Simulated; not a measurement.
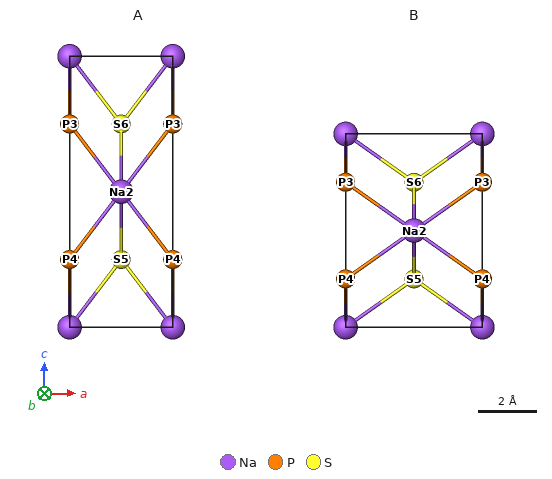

Two geometries of solid NaPS (a generated structure, set up in P4_2/mmc) (coarse preliminary run), drawn at one scale. One is the start of a relaxation, the other its converged end. Style: ball-and-stick. Shown: the cell of the calculation, along the b axis.

Method: DFT PBE, scalar-relativistic, plane waves, PAW. (plane-wave cutoff 420 eV; k-point mesh 4 × 4 × 4; occupations gaussian; smearing width 0.1 eV; no spin polarisation; cell and atoms relaxed; force threshold 0.04 eV/Å; at most 70 steps)

**Which one is relaxed?**

Structure A is the relaxed one. No atom moves by more than 0.005 Å relative to the cell. The drawn cell changes as follows: a = b 4.747 → 3.580 Å (−24.6 %), c 6.713 → 9.410 Å (+40.2 %); the volume changes by −20.3 %. Some distances before and after: P–S 3.357 → 2.532 Å, Na–S 2.907 → 2.956 Å, Na–P 2.907 → 2.956 Å. Among the angles between lasting bonds that change: Na–S–Na 109.5° → 74.5°, Na–P–Na 109.5° → 74.5°, Na–S–Na 109.5° → 129.3°. The space group stays P4_2/mmc (No. 131). Over 11 accepted moves (13 points after the start) the energy falls by 4.238 eV per cell of the calculation. All forces vanish by symmetry, so only the cell relaxes. The pressure goes from −5.59 to −0.08 GPa. The SCF was repeated twice at an unchanged geometry on a basis and grid sized afresh for the cell, which shifted the energy by 0.159 eV per cell of the calculation at most.

Time and hardware: the PBE cell relaxation behind this (6 atoms in its input) took 2 min on one thread of Arm Neoverse N1, with a peak memory of 0.39 GiB. Launch command: `dft run input.yaml --threads 1 --pin off --max-ram 2048MiB --backend cpu --events-out ev --progress --plain --runs-dir out`. The host was shared with other jobs. The program was a development build.
